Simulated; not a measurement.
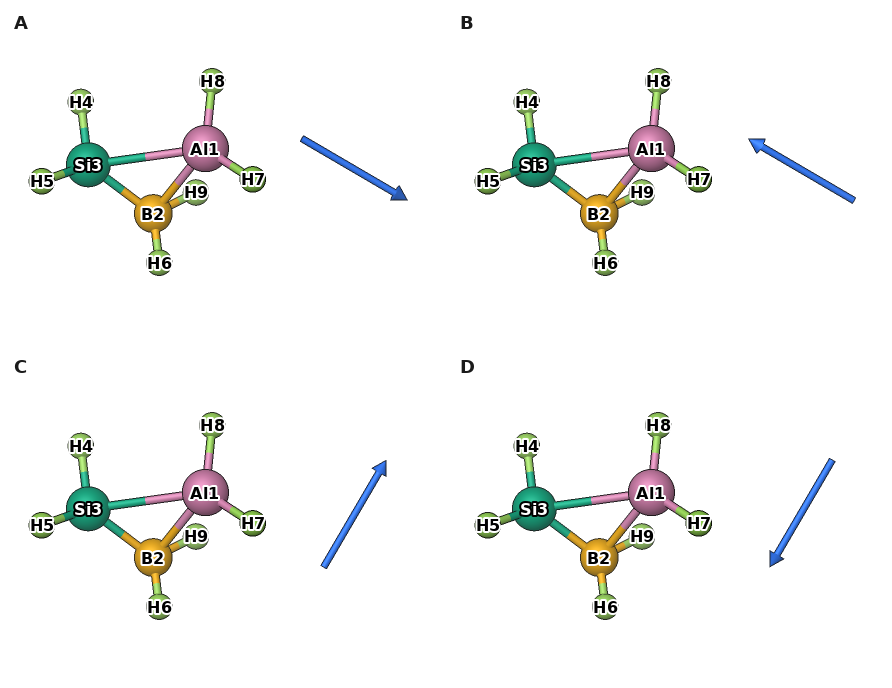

The same molecule four times, each with an arrow. The geometry was computed by an optimisation with PBE-D4/def2-SVP. No frequency run is at hand to confirm it as a minimum. Properties computed with RKS PBE-D4/def2-SVP.

### Which arrow points along the dipole moment, from the negative to the positive end?

B. The dipole moment is 0.93 D; it points from the side of H7 to the side of H4, H5 (the outermost atoms at the two ends).

The run behind this (9 atoms in its input) needed 25 s on 2 threads of Arm Neoverse V1. The host was shared with other jobs. The program was a development build.
